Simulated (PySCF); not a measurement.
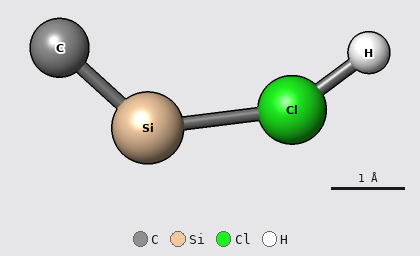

Figure 1. The input geometry (ball-and-stick view, seen on its broad side).

**CHClSi: geometry relaxation**

System: CHClSi.
Method: RKS PBE-D4/def2-SVP, density fitting (PySCF 2.14.0).

**The input**
```python
import json, numpy as np
from pyscf import gto, scf, dft, mp, cc
EV, BOHR = 27.211386245988, 0.529177210903
mol = gto.M(atom="""
C 0.388262 0.880822 0.138786
Si -0.581045 -0.450205 0.010294
Cl -0.153930 -2.339794 -0.583245
H 0.751724 -3.291971 -0.788304
""", basis="def2-svp", charge=0, spin=0, max_memory=4335, verbose=0)
def mean_field(mol, dm=None):
    mf = dft.RKS(mol, xc="pbe").density_fit()
    mf.conv_tol = 1e-9; mf.grids.level = 4
    mf.kernel(dm0=dm)
    if not mf.converged: mf = mf.newton().run(mf.mo_coeff, mf.mo_occ)
    assert mf.converged
    return mf
def d4(mol):
    from pyscf.dispersion.dftd4 import DFTD4Dispersion
    real = gto.M(atom=[(mol.atom_pure_symbol(i), mol.atom_coord(i)) for i in range(4)], unit='B', charge=mol.charge, spin=None, basis='def2-svp', verbose=0)
    r = DFTD4Dispersion(real, xc="pbe", atm=True).get_dispersion(grad=True); return r["energy"], r["gradient"]
def energy_and_gradient(mol, dm=None):
    mf = mean_field(mol, dm); e, g = d4(mol)
    return mf, (mf.e_tot + e) * EV, (mf.nuc_grad_method().kernel()[:4] + g) * EV / BOHR
out = {}
# rational-function steps on a BFGS-updated Hessian; the first Hessian (eV/A^2) comes from GFN2-xTB
H = np.load("h0.npy"); x = mol.atom_coords(unit="A").ravel(); dm = old = None; trust = 0.2; steps = []
for it in range(90):
    mol.set_geom_(x.reshape(-1, 3), unit="A"); mf, e, g = energy_and_gradient(mol, dm); g = g.ravel(); dm = mf.make_rdm1()
    print(f"relax step {it + 1}: E = {e:.6f} eV, largest force component {abs(g).max():.4f} eV/A", flush=True); steps.append([e, x.reshape(-1, 3).tolist(), (-g).reshape(-1, 3).tolist()])
    if abs(g).max() < 0.03: out['converged'] = True; break
    if old is not None:
        s, z = x - old[0], g - old[1]
        if s @ z > 1e-8: H = H + np.outer(z, z) / (s @ z) - np.outer(H @ s, H @ s) / (s @ H @ s)
        trust = max(0.03, trust / 2) if e > old[2] + 1e-4 else min(0.35, trust * 1.3)
    w, V = np.linalg.eigh(H); w = np.maximum(abs(w), 0.08); f = V.T @ g; M = np.diag(np.append(w, 0.0)); M[-1, :-1] = M[:-1, -1] = f
    dx = V @ (-f / (w - np.linalg.eigvalsh(M)[0])); big = np.linalg.norm(dx.reshape(-1, 3), axis=1).max(); dx *= min(1, trust / big)
    old = (x, g, e); x = x + dx
out.update(energy=e, forces=steps[-1][2], positions=steps[-1][1], steps=steps)
out['s2'] = mf.spin_square()[0]; out['nelec'] = mol.nelec
print(f"Total energy {out['energy']:.6f} eV, <S^2> {out['s2']:.4f}")
json.dump(out, open("out.json", "w"), default=float)
```

Launch command:
```bash
OMP_NUM_THREADS=2 python run.py
```

**Log**
```
relax step 1: E = -21427.377411 eV, largest force component 4.0686 eV/A
relax step 2: E = -21428.268769 eV, largest force component 1.8679 eV/A
relax step 3: E = -21428.588527 eV, largest force component 1.0098 eV/A
relax step 4: E = -21428.637577 eV, largest force component 1.7101 eV/A
relax step 5: E = -21428.739241 eV, largest force component 1.9605 eV/A
relax step 6: E = -21428.263352 eV, largest force component 3.4741 eV/A
relax step 7: E = -21428.716970 eV, largest force component 1.7808 eV/A
relax step 8: E = -21428.767017 eV, largest force component 1.3508 eV/A
relax step 9: E = -21428.789620 eV, largest force component 0.3841 eV/A
relax step 10: E = -21428.797832 eV, largest force component 0.1439 eV/A
relax step 11: E = -21428.799278 eV, largest force component 0.0249 eV/A
```

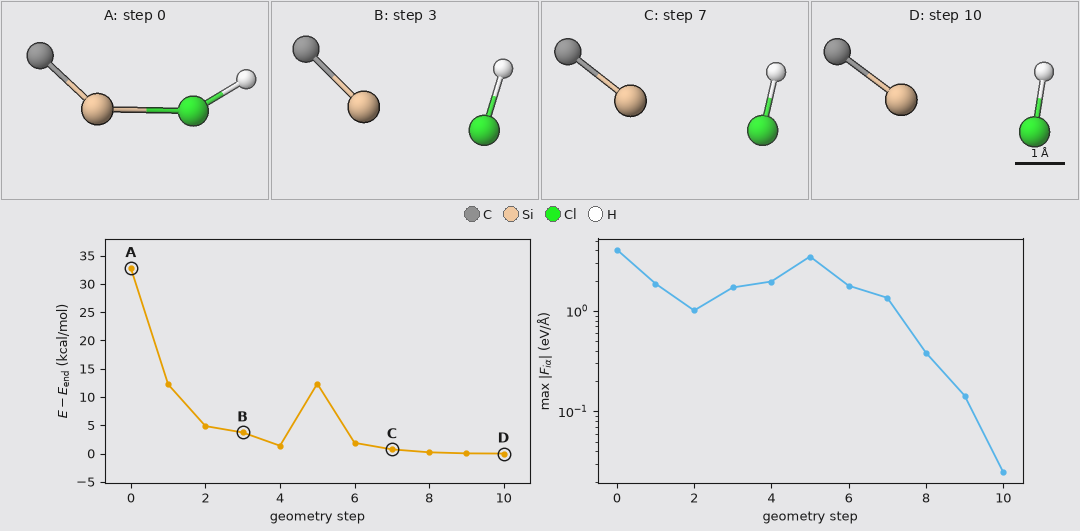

Figure 2. Frames of the relaxation (ball-and-stick view, seen at a tilt) above the curves, on which the letters mark them (the first geometry is step 0 here and step 1 in the log).

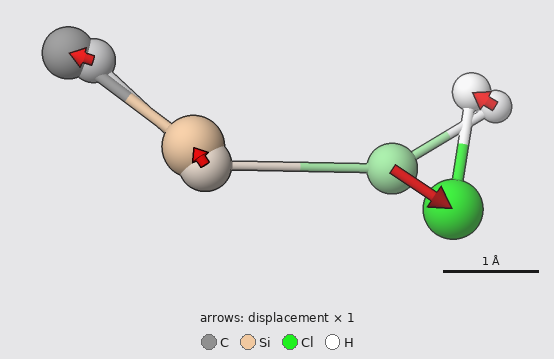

Figure 3. Start (faint) and end (solid) with the displacements as red arrows, at true length (ball-and-stick view, seen at a tilt). The two geometries are laid on each other by the best rigid fit. The energy falls by 32.8 kcal/mol in 10 geometry steps. The largest force component goes from 4.1 to 0.025 eV/Å. Cl3 moves most after the best rigid fit: 0.77 Å. Largest moves by element: Cl 0.77 Å, H 0.30 Å, C 0.28 Å, Si 0.23 Å. Distances before and after: Si2–Cl3 2.026 → 2.850 Å, Cl3–H4 1.330 → 1.302 Å, C1–Si2 1.652 → 1.674 Å. Bonds break: Si2–Cl3 (2.03 → 2.85 Å). (Atoms are counted from 1 in the order of the input.)

```
Total energy -21428.799278 eV, <S^2> 0.0000
```

**Trajectory as extended XYZ (Å, eV, eV/Å), 11 frames, from step=1 to step=11**
```
4
Properties=species:S:1:pos:R:3:forces:R:3 step=1 energy=-21427.37741
C     0.3883    0.8808    0.1388    1.6428   2.5479   0.2786
Si   -0.5810   -0.4502    0.0103   -1.9588   1.6552   1.0985
Cl   -0.1539   -2.3398   -0.5832   -0.7719  -4.0686  -1.5080
H     0.7517   -3.2920   -0.7883    1.0880  -0.1340   0.1306
4
Properties=species:S:1:pos:R:3:forces:R:3 step=2 energy=-21428.26877
C     0.4563    0.9073    0.1307    0.9134   1.2127   0.0933
Si   -0.6319   -0.3811    0.0652   -0.8094   0.0733   0.3722
Cl   -0.2695   -2.4842   -0.6594    0.0393  -1.8679  -0.6595
H     0.8501   -3.2430   -0.7590   -0.1437   0.5821   0.1936
4
Properties=species:S:1:pos:R:3:forces:R:3 step=3 energy=-21428.58853
C     0.7068    0.8935    0.0625   -0.5283  -0.5501   0.0617
Si   -0.5414   -0.3379    0.1968    0.6155   1.0098   0.1285
Cl   -0.4812   -2.6065   -0.7030   -0.0122  -0.7137  -0.2655
H     0.7198   -3.1499   -0.7799   -0.0760   0.2539   0.0748
4
Properties=species:S:1:pos:R:3:forces:R:3 step=4 energy=-21428.63758
C     0.7057    0.8760    0.4001   -0.7039  -0.7481  -0.1988
Si   -0.4977   -0.3334    0.0732    0.7211   1.0332   0.3267
Cl   -0.5647   -2.6938   -0.9466    1.6939  -0.7986   0.1107
H     0.7567   -3.0503   -0.7519   -1.7101   0.5139  -0.2384
4
Properties=species:S:1:pos:R:3:forces:R:3 step=5 energy=-21428.73924
C     0.7699    0.9971    0.4818    0.2556   0.3219   0.0811
Si   -0.2494   -0.2823    0.2025   -0.2761  -0.3828  -0.1136
Cl   -0.6828   -2.9261   -0.9678   -1.9404   0.1842   0.0088
H     0.5611   -2.9902   -0.9422    1.9605  -0.1235   0.0240
4
Properties=species:S:1:pos:R:3:forces:R:3 step=6 energy=-21428.26335
C     0.5750    1.0955    0.3727    0.0235  -0.0082   0.0111
Si   -0.1687   -0.3974    0.4394   -0.0808  -0.2121  -0.1215
Cl   -0.7326   -3.1163   -0.8657    3.4741   0.9948  -0.5907
H     0.7254   -2.7831   -1.1714   -3.4165  -0.7745   0.7010
4
Properties=species:S:1:pos:R:3:forces:R:3 step=7 energy=-21428.71697
C     0.6231    1.0434    0.3992    0.2378   0.3716   0.0316
Si   -0.2392   -0.3731    0.3490   -0.2706  -0.4546  -0.0803
Cl   -0.6768   -2.9750   -0.9308    1.7808   0.2076  -0.0672
H     0.6921   -2.8965   -1.0424   -1.7478  -0.1245   0.1163
4
Properties=species:S:1:pos:R:3:forces:R:3 step=8 energy=-21428.76702
C     0.5346    1.0462    0.4658   -0.0352  -0.0542   0.0174
Si   -0.3112   -0.4030    0.4109    0.0622   0.0432  -0.0388
Cl   -0.5302   -2.8994   -0.9226   -1.3508   0.0084   0.2752
H     0.7048   -2.9453   -1.1775    1.3240   0.0029  -0.2536
4
Properties=species:S:1:pos:R:3:forces:R:3 step=9 energy=-21428.78962
C     0.5510    1.0252    0.4641   -0.0238  -0.0331   0.0168
Si   -0.3206   -0.4099    0.4128    0.0579   0.0520  -0.0236
Cl   -0.5543   -2.8795   -0.8912    0.3502  -0.0937  -0.1122
H     0.7229   -2.9358   -1.2077   -0.3841   0.0751   0.1191
4
Properties=species:S:1:pos:R:3:forces:R:3 step=10 energy=-21428.79783
C     0.6211    1.0313    0.5067    0.0714   0.1102   0.0237
Si   -0.2629   -0.3778    0.3593   -0.0715  -0.1439  -0.0485
Cl   -0.6197   -2.9200   -0.9230    0.0772   0.0199   0.0111
H     0.6633   -2.9303   -1.1628   -0.0775   0.0135   0.0137
4
Properties=species:S:1:pos:R:3:forces:R:3 step=11 energy=-21428.79928
C     0.6085    1.0327    0.5078    0.0116   0.0111   0.0096
Si   -0.2758   -0.3766    0.3255   -0.0111  -0.0249  -0.0220
Cl   -0.6084   -2.9225   -0.9113   -0.0191   0.0029   0.0165
H     0.6731   -2.9340   -1.1413    0.0181   0.0107  -0.0042
```

**Key numbers**

| quantity | value |
| --- | --- |
| outcome | converged |
| total energy | −21428.7993 eV |
| largest force (length of the vector) at the end | 0.035 eV/Å |
| hardware | 2 threads of Arm Neoverse V1, 23 GiB of memory available, shared host |
| wall time | 71 s (CPU time 2.2 min) |
| peak memory | 0.57 GiB |
